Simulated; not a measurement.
**CH5F2MoNO2: density, localisation and related maps**

The calculation's input:

```
crystal:
  periodic: [false, false, false]
  atoms:
    - {symbol: C, position_ang: [-0.074411, 0.900534, 1.588871]}
    - {symbol: F, position_ang: [-1.037261, 1.752284, -3.278426]}
    - {symbol: F, position_ang: [-1.681572, 3.259238, -1.180378]}
    - {symbol: Mo, position_ang: [-0.791345, 1.654577, -1.338397]}
    - {symbol: N, position_ang: [-0.445228, 1.329628, 0.303895]}
    - {symbol: O, position_ang: [-1.783623, 0.086887, -1.558722]}
    - {symbol: O, position_ang: [1.010145, 1.663493, -1.833983]}
    - {symbol: H, position_ang: [-0.530958, -0.080682, 1.807211]}
    - {symbol: H, position_ang: [-0.407130, 1.624637, 2.351807]}
    - {symbol: H, position_ang: [1.022988, 0.797186, 1.651716]}
    - {symbol: H, position_ang: [-2.017841, 0.036403, -2.501590]}
    - {symbol: H, position_ang: [1.031463, 1.757159, -2.802063]}
basis:
  gaussian:
    orbitals: def2-SVPD
hamiltonian:
  xc: {name: PBE0}
output: {forces: true, orbitals: {seedname: orbitals}}
```

Run with:

```sh
dft run input.yaml --threads 2 --pin off --max-ram 6090MiB --events-out events.jsonl --progress --plain --runs-dir runs
```

Geometry: PBE0-D4/def2-SVP; core potentials replace the inner electrons of Mo.

Theory: isolated molecule in a Gaussian basis; Kohn-Sham density functional theory, functional PBE0.

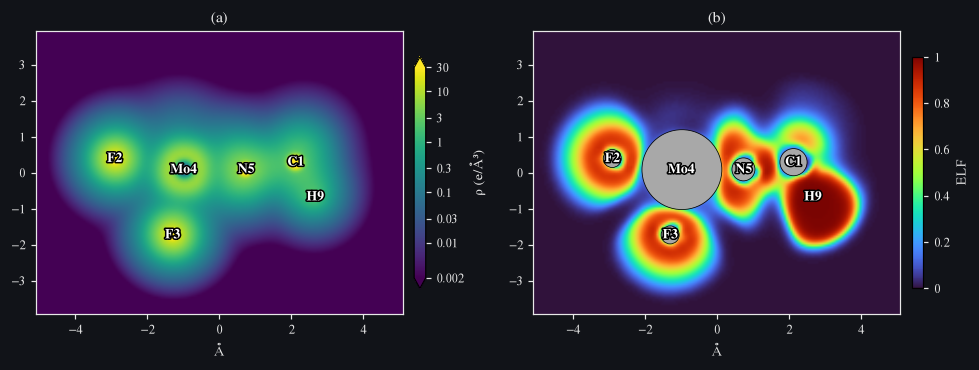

Figure 1. (a) electron density; (b) ELF on the plane of atoms F3, Mo4 and N5. Grey discs cover the atomic cores in the ELF map.

Question: Interpret the plot.

Answer: Atoms in the plane: C, F, Mo, N and H.
C–N (1.40 Å): ρ at the midpoint is about 2.1 e/Å³; the ELF peaks at about 0.95 between the atoms: a covalent bond.
Mo–N (1.71 Å): ρ at the midpoint is about 1.7 e/Å³; the ELF peaks at about 0.75 in the valence shell of N, 0.5 Å from its nucleus, and drops to about 0.30 between the two atoms.
Mo–F (1.84 Å): ρ is about 1.1 e/Å³ halfway; the ELF peaks at about 0.80 in the valence shell of F, 0.5 Å from its nucleus, and drops to about 0.25 between the two atoms.
Mo–F (1.96 Å): the density is about 0.84 e/Å³ at the midpoint; the ELF peaks at about 0.85 in the valence shell of F, 0.6 Å from its nucleus, and drops to about 0.15 between the two atoms.
C–H (1.10 Å): ρ at the midpoint is about 1.9 e/Å³; the ELF climbs to about 1 towards the hydrogen, as it does in any bond to H; a covalent bond by its length.

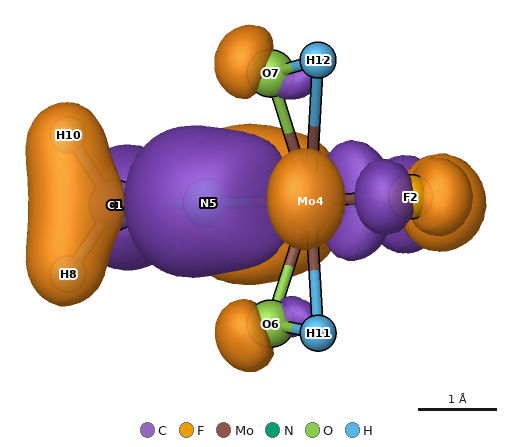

Figure 2. The HOMO at ±0.1 Å⁻³ᐟ² (orange and purple are the two phases), seen at an oblique angle.

Question: What is the character of this orbital?

Answer: By Hirshfeld shares it lies mainly on N5 (about 40 %), Mo4 (about 20 %), F3 (about 10 %), C1 (about 10 %) and H9 (about 5 %). Its energy is −8.90 eV.

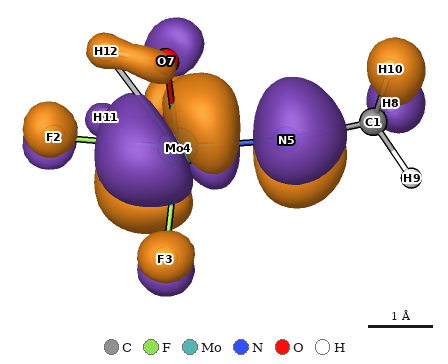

Figure 3. One frontier orbital at ±0.1 Å⁻³ᐟ² (orange and purple are the two phases), seen from one side.

Question: Which orbital is it: HOMO or LUMO?

Answer: The LUMO, at −2.50 eV. By Hirshfeld shares it lies mainly on Mo4 (about 55 %) and N5 (about 20 %).

Time and hardware: the run behind this (12 atoms in its input) took 6.3 s (wall time) on 2 threads of Intel Xeon 6975P-C (Granite Rapids). The host was shared, and the program was a development build.
